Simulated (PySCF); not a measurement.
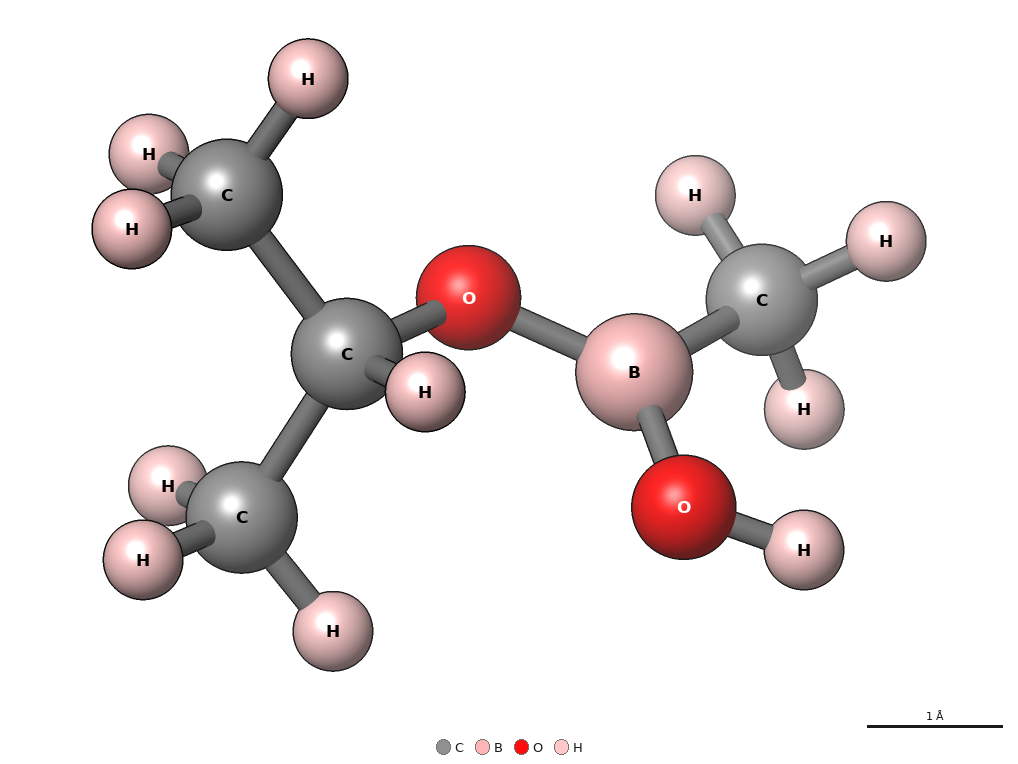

Distant atoms are faded towards the background colour. Computed geometry: PBE0-D3(BJ)/def2-SVP optimisation. No frequency run is at hand to confirm it as a minimum. Masses are those of the most abundant isotopes; constants are for the rigid equilibrium geometry.

### Classify the rotor and give the rotational constants (GHz).

An asymmetric top (C1): A = 4.45, B = 1.57, C = 1.37 GHz. Ray's parameter κ is −0.87, close to the prolate limit.

Cost: the PBE0-D3(BJ)/def2-SVP geometry optimisation behind this (18 atoms in its input) took 72 s of wall time on one thread (processor not recorded).
